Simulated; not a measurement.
# Neighbours in Sn, shell by shell

Sn (space group Fd3̄m, No. 227), with a = 6.542 Å. The picture shows the structure after relaxing cell and atoms with PBEsol.

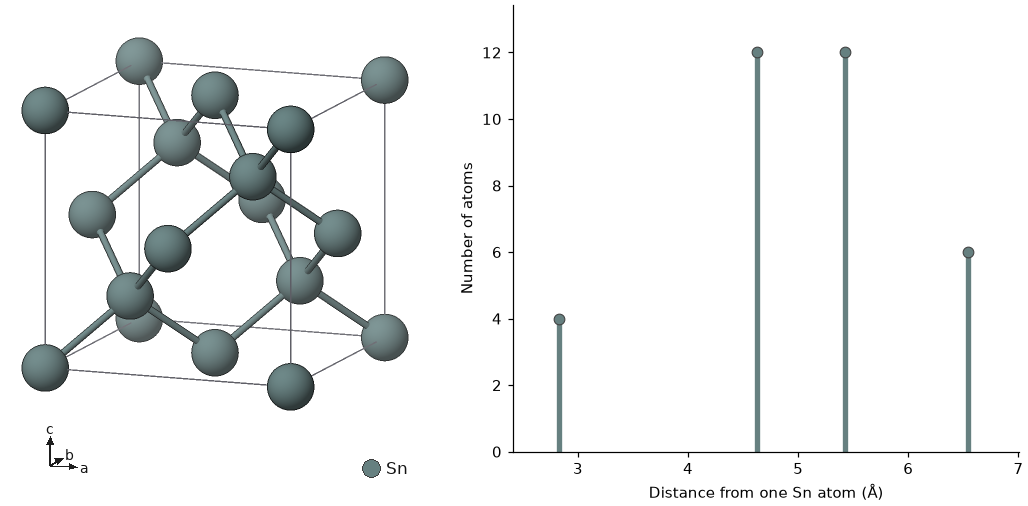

Counting outward from one Sn, the atoms come in shells: 4 Sn at 2.83 Å, 12 Sn at 4.63 Å, 12 Sn at 5.42 Å and 6 Sn at 6.54 Å. Four nearest neighbours, twelve at 1.63 and twelve at 1.91 times their distance mark the diamond lattice. A pair distribution function has its peaks at these distances, each broadened by the atoms' motion.

| distance (Å) | element | atoms |
| --- | --- | --- |
| 2.833 | Sn | 4 |
| 4.626 | Sn | 12 |
| 5.424 | Sn | 12 |
| 6.542 | Sn | 6 |

Measured cost: 25 s on 8 threads of Arm Neoverse N1, shared host (cell relaxation, PBEsol, Sn, 8 atoms, k-mesh 6×6×6, cutoff 420 eV).
